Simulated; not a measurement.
# Diamond(111) ending in CF₃, face by face

A diamond(111) slab of 6 atomic planes whose upper face ends in CF₃ on 25 % of the surface atoms and hydrogen on the rest, and whose lower face ends in hydrogen (a = 2.522 Å in the plane for the 1 × 1 cell; the run's own cell, to which the k-points belong, is 2 × 2). Each panel weighs the states by their share in the outer region on that side and the vacuum beyond, unfolded onto the zone of the 1 × 1 surface cell. Calculated with the PBE functional (a plane-wave cutoff of 420 eV and 6 × 6 × 1 k-points). Zero is the highest filled state on the path.

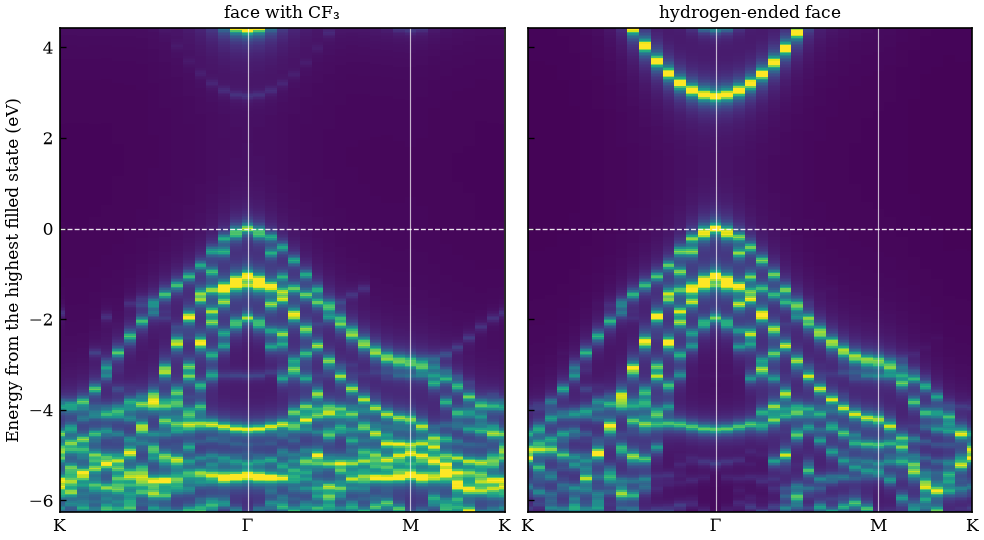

Some levels keep to one side. These, for example, have over 60 % of the weight in the outer layers of one face and under 10 % in those of the other:

| held by | point | energy (eV) | share there (%) | share at the other face (%) |
| --- | --- | --- | --- | --- |
| face with CF₃ | Γ | −5.46 | 100 | 0 |
| face with CF₃ | M | −4.96 | 96 | 2 |
| face with CF₃ | M | −5.46 | 91 | 3 |
| hydrogen-ended face | Γ | 2.93 | 86 | 1 |

The region with CF₃ holds two atomic planes of diamond and that of the other face three, so diamond's own bands carry less weight in the former. For comparison, half of the levels shown have more than 28 % of their weight in the outer layers with CF₃ and more than 31 % in those of the other face. In so thin a slab bulk bands appear as separate lines too, which reach both faces. Empty levels, the lowest ones included, can lie mostly in the vacuum beyond the atoms, which counts to the nearer face. For this picture levels are drawn 120 meV wide (full width at half height); bright means much weight. Each panel has its own colour scale. Spin–orbit coupling is left out.

Run time: 2.8 min on 4 threads of Arm Neoverse N1, shared host (SCF, states at listed k-points and DOS, PBE, H7C25F3, 35 atoms, k-mesh 6×6×1, cutoff 420 eV).
